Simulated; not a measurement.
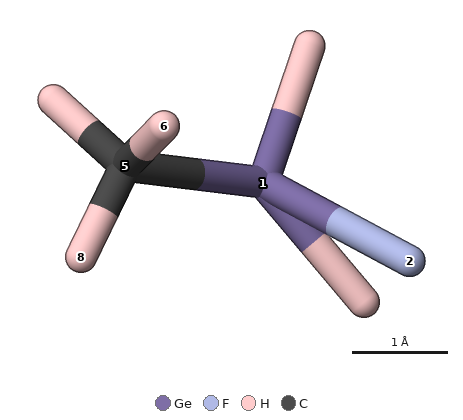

The input geometry (stick view, seen at a tilt; atoms are numbered from 1 in the order of the input). Sticks mark near contacts. Bond lengths as drawn: C–Ge 1.96 Å, C–H 1.09 Å, F–Ge 2.03 Å and Ge–H 1.54 to 1.64 Å.

## CH5FGe: molecular dynamics (part 1 of 3)

The run: molecular dynamics of CH5FGe. Method and program: RHF/def2-SVP.

It belongs to a series of runs on one base structure; here: dynamics from the highest image of the converged band. Figures and captions count atoms from 1; the log counts them from 0 in places.

Input file:
```yaml
crystal:
  periodic: [false, false, false]
  atoms:
    - { symbol: Ge, position_ang: [0.1712, 0.061785, -0.384315] }
    - { symbol: F, position_ang: [1.022989, -0.174939, 1.447036] }
    - { symbol: H, position_ang: [1.62051, 0.0982, 0.389789] }
    - { symbol: H, position_ang: [-0.8642, 1.182945, -0.156426] }
    - { symbol: C, position_ang: [-0.87053, -1.57175, -0.671924] }
    - { symbol: H, position_ang: [-1.430851, -1.797283, 0.23833] }
    - { symbol: H, position_ang: [-1.588062, -1.419956, -1.481128] }
    - { symbol: H, position_ang: [-0.231654, -2.419301, -0.915162] }
basis:
  gaussian: { orbitals: def2-SVP }
hamiltonian:
  xc: hf
md:
  timestep: 0.5
  n_steps: 200
  ensemble: nve
  temperature: 300.0
  initial_velocities: maxwell_boltzmann
  seed: 3086
```

Run on 1 thread of Arm Neoverse V2, 24 GiB of memory available, shared host.

Command:
```bash
dft run input.yaml --threads 1 --pin off --max-ram 2048MiB --backend cpu --events-out ev --progress --plain --runs-dir out
```

What the program printed:
```
Engine: dft, aarch64-unknown-linux-gnu
Functional definition: HF
  exchange = exact_x
  correlation = 0
916 factors; integrals over basis functions are off by at most 3.4e-4 eV
mean field evaluation 1: about -60273.7162 eV, gradient 3.3e1 eV
mean field evaluation 2: about -60273.7495 eV, gradient 3.3e1 eV
mean field evaluation 4: about -60276.2535 eV, gradient 3.0e0 eV
mean field evaluation 8: about -60276.2998 eV, gradient 1.2e-1 eV
mean field -60276.29996167 eV, -2215.1131668477 hartree, gradient 1.8e-5 eV, S^2 0.000000; 0 other end points of the search recorded, 0 dependent functions left out
the calculation of the forces begins
reference -60276.29996167 eV, -2215.1131668477 hartree; 26, 26 occupied and 59, 59 virtual orbitals, 916 factors
md step     0: t =     0.00 fs  T =   300.0 K  F+E_penalty+E_count = -60276.29996167 eV  E_kin = 0.232668 eV  conserved = -60276.06729367 eV  (35 SCF iters)
these checks for a lower state are left out or cut short: starts, cluster_reference, orbital_swaps, neighbouring_geometries, increment
916 factors; integrals over basis functions are off by at most 3.4e-4 eV
mean field evaluation 16: about -60276.2895 eV, gradient 2.8e-4 eV
mean field -60276.28954834 eV, -2215.1127841648 hartree, gradient 5.2e-5 eV, S^2 0.000000; 0 other end points of the search recorded, 0 dependent functions left out
the calculation of the forces begins
reference -60276.28954834 eV, -2215.1127841648 hartree; 26, 26 occupied and 59, 59 virtual orbitals, 916 factors
md step     1: t =     0.50 fs  T =   286.7 K  F+E_penalty+E_count = -60276.28954834 eV  E_kin = 0.222370 eV  conserved = -60276.06717802 eV  (37 SCF iters)
[... from here on the SCF iterations and repeated set-up lines of each step are left out, up to the last step ...]
md step     2: t =     1.00 fs  T =   251.4 K  F+E_penalty+E_count = -60276.26154059 eV  E_kin = 0.195014 eV  conserved = -60276.06652618 eV  (36 SCF iters)
md step     3: t =     1.50 fs  T =   207.8 K  F+E_penalty+E_count = -60276.22667182 eV  E_kin = 0.161138 eV  conserved = -60276.06553350 eV  (36 SCF iters)
md step     4: t =     2.00 fs  T =   175.3 K  F+E_penalty+E_count = -60276.20060658 eV  E_kin = 0.135952 eV  conserved = -60276.06465470 eV  (38 SCF iters)
md step     5: t =     2.50 fs  T =   171.0 K  F+E_penalty+E_count = -60276.19698485 eV  E_kin = 0.132634 eV  conserved = -60276.06435057 eV  (37 SCF iters)
md step     6: t =     3.00 fs  T =   201.0 K  F+E_penalty+E_count = -60276.22059442 eV  E_kin = 0.155861 eV  conserved = -60276.06473337 eV  (36 SCF iters)
md step     7: t =     3.50 fs  T =   258.2 K  F+E_penalty+E_count = -60276.26571502 eV  E_kin = 0.200234 eV  conserved = -60276.06548114 eV  (37 SCF iters)
md step     8: t =     4.00 fs  T =   328.4 K  F+E_penalty+E_count = -60276.32084702 eV  E_kin = 0.254730 eV  conserved = -60276.06611724 eV  (36 SCF iters)
md step     9: t =     4.50 fs  T =   399.1 K  F+E_penalty+E_count = -60276.37589249 eV  E_kin = 0.309553 eV  conserved = -60276.06633935 eV  (36 SCF iters)
md step    10: t =     5.00 fs  T =   465.3 K  F+E_penalty+E_count = -60276.42699936 eV  E_kin = 0.360888 eV  conserved = -60276.06611184 eV  (36 SCF iters)
md step    11: t =     5.50 fs  T =   531.1 K  F+E_penalty+E_count = -60276.47745064 eV  E_kin = 0.411878 eV  conserved = -60276.06557289 eV  (36 SCF iters)
md step    12: t =     6.00 fs  T =   607.2 K  F+E_penalty+E_count = -60276.53579588 eV  E_kin = 0.470885 eV  conserved = -60276.06491041 eV  (36 SCF iters)
md step    13: t =     6.50 fs  T =   707.4 K  F+E_penalty+E_count = -60276.61295472 eV  E_kin = 0.548644 eV  conserved = -60276.06431065 eV  (35 SCF iters)
md step    14: t =     7.00 fs  T =   844.9 K  F+E_penalty+E_count = -60276.71921143 eV  E_kin = 0.655271 eV  conserved = -60276.06394072 eV  (36 SCF iters)
md step    15: t =     7.50 fs  T =  1028.3 K  F+E_penalty+E_count = -60276.86146843 eV  E_kin = 0.797539 eV  conserved = -60276.06392965 eV  (36 SCF iters)
md step    16: t =     8.00 fs  T =  1259.4 K  F+E_penalty+E_count = -60277.04111407 eV  E_kin = 0.976778 eV  conserved = -60276.06433617 eV  (38 SCF iters)
md step    17: t =     8.50 fs  T =  1531.6 K  F+E_penalty+E_count = -60277.25301231 eV  E_kin = 1.187885 eV  conserved = -60276.06512757 eV  (37 SCF iters)
md step    18: t =     9.00 fs  T =  1830.7 K  F+E_penalty+E_count = -60277.48597286 eV  E_kin = 1.419787 eV  conserved = -60276.06618537 eV  (37 SCF iters)
md step    19: t =     9.50 fs  T =  2136.9 K  F+E_penalty+E_count = -60277.72465026 eV  E_kin = 1.657321 eV  conserved = -60276.06732919 eV  (36 SCF iters)
md step    20: t =    10.00 fs  T =  2429.4 K  F+E_penalty+E_count = -60277.95251243 eV  E_kin = 1.884174 eV  conserved = -60276.06833850 eV  (36 SCF iters)
md step    21: t =    10.50 fs  T =  2690.3 K  F+E_penalty+E_count = -60278.15546094 eV  E_kin = 2.086482 eV  conserved = -60276.06897937 eV  (37 SCF iters)
md step    22: t =    11.00 fs  T =  2909.4 K  F+E_penalty+E_count = -60278.32548966 eV  E_kin = 2.256402 eV  conserved = -60276.06908733 eV  (34 SCF iters)
md step    23: t =    11.50 fs  T =  3087.2 K  F+E_penalty+E_count = -60278.46298897 eV  E_kin = 2.394277 eV  conserved = -60276.06871221 eV  (34 SCF iters)
md step    24: t =    12.00 fs  T =  3233.0 K  F+E_penalty+E_count = -60278.57559799 eV  E_kin = 2.507397 eV  conserved = -60276.06820100 eV  (34 SCF iters)
md step    25: t =    12.50 fs  T =  3358.4 K  F+E_penalty+E_count = -60278.67267409 eV  E_kin = 2.604643 eV  conserved = -60276.06803137 eV  (34 SCF iters)
md step    26: t =    13.00 fs  T =  3468.0 K  F+E_penalty+E_count = -60278.75807536 eV  E_kin = 2.689645 eV  conserved = -60276.06843043 eV  (35 SCF iters)
md step    27: t =    13.50 fs  T =  3555.5 K  F+E_penalty+E_count = -60278.82669708 eV  E_kin = 2.757522 eV  conserved = -60276.06917491 eV  (34 SCF iters)
md step    28: t =    14.00 fs  T =  3607.5 K  F+E_penalty+E_count = -60278.86765858 eV  E_kin = 2.797863 eV  conserved = -60276.06979511 eV  (35 SCF iters)
md step    29: t =    14.50 fs  T =  3612.0 K  F+E_penalty+E_count = -60278.87128842 eV  E_kin = 2.801343 eV  conserved = -60276.06994500 eV  (35 SCF iters)
md step    30: t =    15.00 fs  T =  3565.2 K  F+E_penalty+E_count = -60278.83458833 eV  E_kin = 2.765030 eV  conserved = -60276.06955878 eV  (31 SCF iters)
md step    31: t =    15.50 fs  T =  3473.4 K  F+E_penalty+E_count = -60278.76258786 eV  E_kin = 2.693801 eV  conserved = -60276.06878729 eV  (32 SCF iters)
md step    32: t =    16.00 fs  T =  3350.6 K  F+E_penalty+E_count = -60278.66643187 eV  E_kin = 2.598594 eV  conserved = -60276.06783833 eV  (32 SCF iters)
md step    33: t =    16.50 fs  T =  3214.9 K  F+E_penalty+E_count = -60278.56026675 eV  E_kin = 2.493355 eV  conserved = -60276.06691143 eV  (32 SCF iters)
md step    34: t =    17.00 fs  T =  3084.2 K  F+E_penalty+E_count = -60278.45812519 eV  E_kin = 2.391959 eV  conserved = -60276.06616605 eV  (33 SCF iters)
md step    35: t =    17.50 fs  T =  2972.8 K  F+E_penalty+E_count = -60278.37128605 eV  E_kin = 2.305562 eV  conserved = -60276.06572419 eV  (33 SCF iters)
md step    36: t =    18.00 fs  T =  2889.1 K  F+E_penalty+E_count = -60278.30629154 eV  E_kin = 2.240645 eV  conserved = -60276.06564658 eV  (32 SCF iters)
md step    37: t =    18.50 fs  T =  2834.2 K  F+E_penalty+E_count = -60278.26397508 eV  E_kin = 2.198061 eV  conserved = -60276.06591441 eV  (32 SCF iters)
md step    38: t =    19.00 fs  T =  2802.3 K  F+E_penalty+E_count = -60278.23977551 eV  E_kin = 2.173344 eV  conserved = -60276.06643117 eV  (32 SCF iters)
md step    39: t =    19.50 fs  T =  2782.8 K  F+E_penalty+E_count = -60278.22529985 eV  E_kin = 2.158256 eV  conserved = -60276.06704385 eV  (32 SCF iters)
md step    40: t =    20.00 fs  T =  2763.5 K  F+E_penalty+E_count = -60278.21080459 eV  E_kin = 2.143238 eV  conserved = -60276.06756641 eV  (32 SCF iters)
md step    41: t =    20.50 fs  T =  2734.0 K  F+E_penalty+E_count = -60278.18820056 eV  E_kin = 2.120398 eV  conserved = -60276.06780225 eV  (33 SCF iters)
md step    42: t =    21.00 fs  T =  2690.3 K  F+E_penalty+E_count = -60278.15412302 eV  E_kin = 2.086524 eV  conserved = -60276.06759927 eV  (32 SCF iters)
md step    43: t =    21.50 fs  T =  2637.0 K  F+E_penalty+E_count = -60278.11212045 eV  E_kin = 2.045157 eV  conserved = -60276.06696331 eV  (32 SCF iters)
md step    44: t =    22.00 fs  T =  2586.7 K  F+E_penalty+E_count = -60278.07227472 eV  E_kin = 2.006108 eV  conserved = -60276.06616706 eV  (32 SCF iters)
md step    45: t =    22.50 fs  T =  2554.5 K  F+E_penalty+E_count = -60278.04684511 eV  E_kin = 1.981157 eV  conserved = -60276.06568771 eV  (33 SCF iters)
md step    46: t =    23.00 fs  T =  2549.4 K  F+E_penalty+E_count = -60278.04309490 eV  E_kin = 1.977192 eV  conserved = -60276.06590288 eV  (33 SCF iters)
md step    47: t =    23.50 fs  T =  2567.2 K  F+E_penalty+E_count = -60278.05777482 eV  E_kin = 1.990995 eV  conserved = -60276.06678028 eV  (33 SCF iters)
md step    48: t =    24.00 fs  T =  2591.3 K  F+E_penalty+E_count = -60278.07759268 eV  E_kin = 2.009681 eV  conserved = -60276.06791166 eV  (33 SCF iters)
md step    49: t =    24.50 fs  T =  2599.9 K  F+E_penalty+E_count = -60278.08523045 eV  E_kin = 2.016390 eV  conserved = -60276.06884086 eV  (33 SCF iters)
md step    50: t =    25.00 fs  T =  2574.8 K  F+E_penalty+E_count = -60278.06626215 eV  E_kin = 1.996927 eV  conserved = -60276.06933483 eV  (33 SCF iters)
md step    51: t =    25.50 fs  T =  2506.0 K  F+E_penalty+E_count = -60278.01297589 eV  E_kin = 1.943575 eV  conserved = -60276.06940050 eV  (32 SCF iters)
md step    52: t =    26.00 fs  T =  2392.4 K  F+E_penalty+E_count = -60277.92460590 eV  E_kin = 1.855452 eV  conserved = -60276.06915423 eV  (32 SCF iters)
md step    53: t =    26.50 fs  T =  2239.7 K  F+E_penalty+E_count = -60277.80570669 eV  E_kin = 1.736995 eV  conserved = -60276.06871215 eV  (32 SCF iters)
md step    54: t =    27.00 fs  T =  2058.1 K  F+E_penalty+E_count = -60277.66434351 eV  E_kin = 1.596197 eV  conserved = -60276.06814696 eV  (31 SCF iters)
md step    55: t =    27.50 fs  T =  1861.1 K  F+E_penalty+E_count = -60277.51084675 eV  E_kin = 1.443361 eV  conserved = -60276.06748569 eV  (31 SCF iters)
md step    56: t =    28.00 fs  T =  1663.9 K  F+E_penalty+E_count = -60277.35718059 eV  E_kin = 1.290443 eV  conserved = -60276.06673738 eV  (31 SCF iters)
md step    57: t =    28.50 fs  T =  1483.6 K  F+E_penalty+E_count = -60277.21653777 eV  E_kin = 1.150590 eV  conserved = -60276.06594757 eV  (32 SCF iters)
md step    58: t =    29.00 fs  T =  1337.3 K  F+E_penalty+E_count = -60277.10239732 eV  E_kin = 1.037144 eV  conserved = -60276.06525311 eV  (32 SCF iters)
md step    59: t =    29.50 fs  T =  1239.6 K  F+E_penalty+E_count = -60277.02626262 eV  E_kin = 0.961373 eV  conserved = -60276.06488936 eV  (32 SCF iters)
md step    60: t =    30.00 fs  T =  1197.9 K  F+E_penalty+E_count = -60276.99413604 eV  E_kin = 0.929061 eV  conserved = -60276.06507507 eV  (32 SCF iters)
md step    61: t =    30.50 fs  T =  1209.0 K  F+E_penalty+E_count = -60277.00346111 eV  E_kin = 0.937639 eV  conserved = -60276.06582238 eV  (32 SCF iters)
md step    62: t =    31.00 fs  T =  1258.9 K  F+E_penalty+E_count = -60277.04319743 eV  E_kin = 0.976357 eV  conserved = -60276.06684012 eV  (33 SCF iters)
md step    63: t =    31.50 fs  T =  1328.8 K  F+E_penalty+E_count = -60277.09826582 eV  E_kin = 1.030599 eV  conserved = -60276.06766696 eV  (31 SCF iters)
md step    64: t =    32.00 fs  T =  1403.3 K  F+E_penalty+E_count = -60277.15632262 eV  E_kin = 1.088347 eV  conserved = -60276.06797520 eV  (31 SCF iters)
md step    65: t =    32.50 fs  T =  1475.9 K  F+E_penalty+E_count = -60277.21245376 eV  E_kin = 1.144642 eV  conserved = -60276.06781197 eV  (31 SCF iters)
md step    66: t =    33.00 fs  T =  1548.4 K  F+E_penalty+E_count = -60277.26840680 eV  E_kin = 1.200857 eV  conserved = -60276.06754959 eV  (31 SCF iters)
md step    67: t =    33.50 fs  T =  1624.2 K  F+E_penalty+E_count = -60277.32718430 eV  E_kin = 1.259628 eV  conserved = -60276.06755589 eV  (31 SCF iters)
md step    68: t =    34.00 fs  T =  1701.8 K  F+E_penalty+E_count = -60277.38774974 eV  E_kin = 1.319864 eV  conserved = -60276.06788568 eV  (31 SCF iters)
md step    69: t =    34.50 fs  T =  1774.1 K  F+E_penalty+E_count = -60277.44423601 eV  E_kin = 1.375950 eV  conserved = -60276.06828563 eV  (31 SCF iters)
md step    70: t =    35.00 fs  T =  1832.5 K  F+E_penalty+E_count = -60277.48964374 eV  E_kin = 1.421189 eV  conserved = -60276.06845458 eV  (31 SCF iters)
md step    71: t =    35.50 fs  T =  1872.4 K  F+E_penalty+E_count = -60277.52043119 eV  E_kin = 1.452181 eV  conserved = -60276.06825058 eV  (31 SCF iters)
md step    72: t =    36.00 fs  T =  1896.9 K  F+E_penalty+E_count = -60277.53887847 eV  E_kin = 1.471165 eV  conserved = -60276.06771390 eV  (31 SCF iters)
md step    73: t =    36.50 fs  T =  1915.6 K  F+E_penalty+E_count = -60277.55265417 eV  E_kin = 1.485662 eV  conserved = -60276.06699207 eV  (31 SCF iters)
md step    74: t =    37.00 fs  T =  1942.2 K  F+E_penalty+E_count = -60277.57259408 eV  E_kin = 1.506327 eV  conserved = -60276.06626709 eV  (32 SCF iters)
md step    75: t =    37.50 fs  T =  1991.0 K  F+E_penalty+E_count = -60277.60981228 eV  E_kin = 1.544102 eV  conserved = -60276.06571063 eV  (31 SCF iters)
md step    76: t =    38.00 fs  T =  2072.7 K  F+E_penalty+E_count = -60277.67292349 eV  E_kin = 1.607478 eV  conserved = -60276.06544576 eV  (32 SCF iters)
md step    77: t =    38.50 fs  T =  2192.6 K  F+E_penalty+E_count = -60277.76602899 eV  E_kin = 1.700514 eV  conserved = -60276.06551475 eV  (32 SCF iters)
md step    78: t =    39.00 fs  T =  2349.4 K  F+E_penalty+E_count = -60277.88799868 eV  E_kin = 1.822130 eV  conserved = -60276.06586868 eV  (32 SCF iters)
md step    79: t =    39.50 fs  T =  2535.9 K  F+E_penalty+E_count = -60278.03316491 eV  E_kin = 1.966762 eV  conserved = -60276.06640295 eV  (32 SCF iters)
md step    80: t =    40.00 fs  T =  2741.2 K  F+E_penalty+E_count = -60278.19294439 eV  E_kin = 2.125942 eV  conserved = -60276.06700269 eV  (32 SCF iters)
md step    81: t =    40.50 fs  T =  2952.9 K  F+E_penalty+E_count = -60278.35769228 eV  E_kin = 2.290123 eV  conserved = -60276.06756896 eV  (32 SCF iters)
md step    82: t =    41.00 fs  T =  3159.5 K  F+E_penalty+E_count = -60278.51836288 eV  E_kin = 2.450349 eV  conserved = -60276.06801384 eV  (32 SCF iters)
md step    83: t =    41.50 fs  T =  3352.1 K  F+E_penalty+E_count = -60278.66799201 eV  E_kin = 2.599740 eV  conserved = -60276.06825165 eV  (31 SCF iters)
md step    84: t =    42.00 fs  T =  3526.3 K  F+E_penalty+E_count = -60278.80307537 eV  E_kin = 2.734863 eV  conserved = -60276.06821210 eV  (32 SCF iters)
md step    85: t =    42.50 fs  T =  3683.2 K  F+E_penalty+E_count = -60278.92445066 eV  E_kin = 2.856533 eV  conserved = -60276.06791763 eV  (32 SCF iters)
md step    86: t =    43.00 fs  T =  3828.2 K  F+E_penalty+E_count = -60279.03659212 eV  E_kin = 2.969001 eV  conserved = -60276.06759138 eV  (32 SCF iters)
md step    87: t =    43.50 fs  T =  3967.1 K  F+E_penalty+E_count = -60279.14424802 eV  E_kin = 3.076700 eV  conserved = -60276.06754843 eV  (31 SCF iters)
md step    88: t =    44.00 fs  T =  4099.6 K  F+E_penalty+E_count = -60279.24752259 eV  E_kin = 3.179489 eV  conserved = -60276.06803350 eV  (32 SCF iters)
md step    89: t =    44.50 fs  T =  4215.6 K  F+E_penalty+E_count = -60279.33841302 eV  E_kin = 3.269452 eV  conserved = -60276.06896120 eV  (31 SCF iters)
md step    90: t =    45.00 fs  T =  4296.4 K  F+E_penalty+E_count = -60279.40208953 eV  E_kin = 3.332152 eV  conserved = -60276.06993761 eV  (32 SCF iters)
```

Cost: the run behind this (8 atoms in its input) took 5.4 min on one thread of Arm Neoverse V2. The machine was shared, so the time is rough. The program was a development build.
